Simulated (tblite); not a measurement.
```xyz
16
charge 0, multiplicity 1
C    -2.2962   -0.4635   -0.5115
N    -0.9627   -0.0531   -0.1452
C    -0.9551    1.0099    0.8343
B     0.2041   -0.6205   -0.6604
O     1.4014   -0.1825   -0.2382
Si    2.9868   -0.1163   -0.0613
H    -2.2459   -1.2355   -1.2744
H    -2.8299   -0.8603    0.3591
H    -2.8663    0.3859   -0.9021
H    -1.4618    1.8975    0.4410
H     0.0736    1.2648    1.0747
H    -1.4704    0.6961    1.7481
H     0.1267   -1.4788   -1.4643
H     3.2787   -0.6892    1.2555
H     3.6939   -0.8561   -1.1116
H     3.3154    1.3106   -0.1237
```

Work out the structure from the coordinates.

Formula C2H10BNOSi. Its SMILES string is `CN(C)BO[SiH3]`. It has no ring. Among its groups: Si–H bond, Si–O bond, B–H bond. Coordination: 2 C tetrahedral; 1 N trigonal planar; 1 B trigonal planar; 1 O bent; 1 Si tetrahedral.

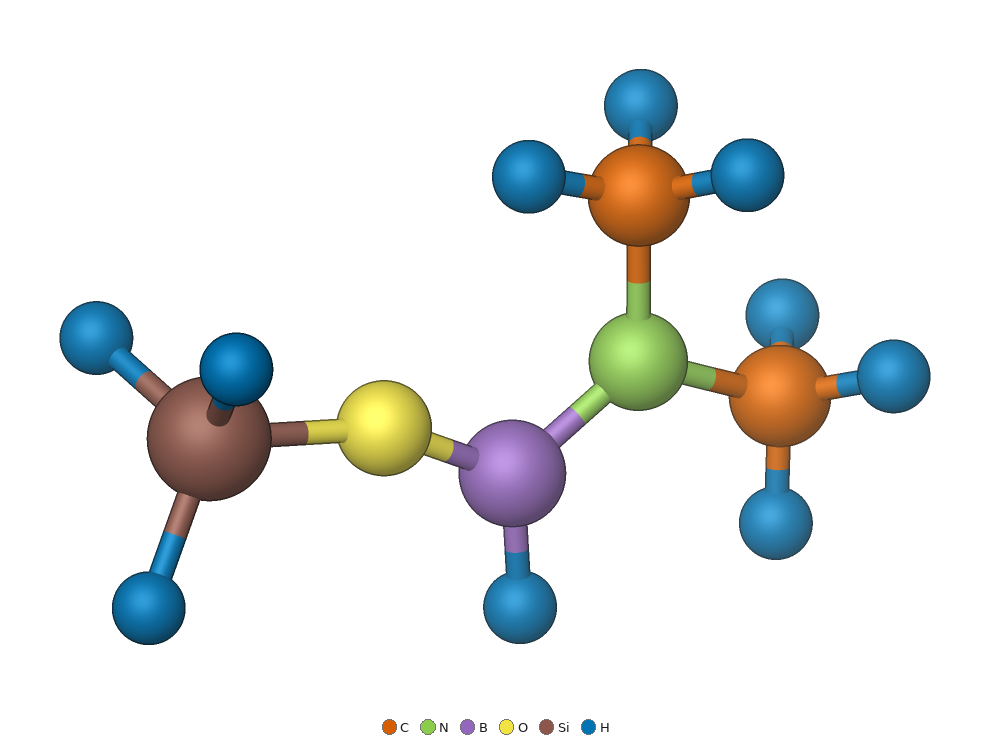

Figure made from data computed with tblite.

Cost: the GFN2-xTB harmonic vibrations run behind this (16 atoms in its input) took 0.37 s of wall time on one thread of Arm Neoverse V2, with a peak memory of 0.18 GiB. The host was shared with other jobs.
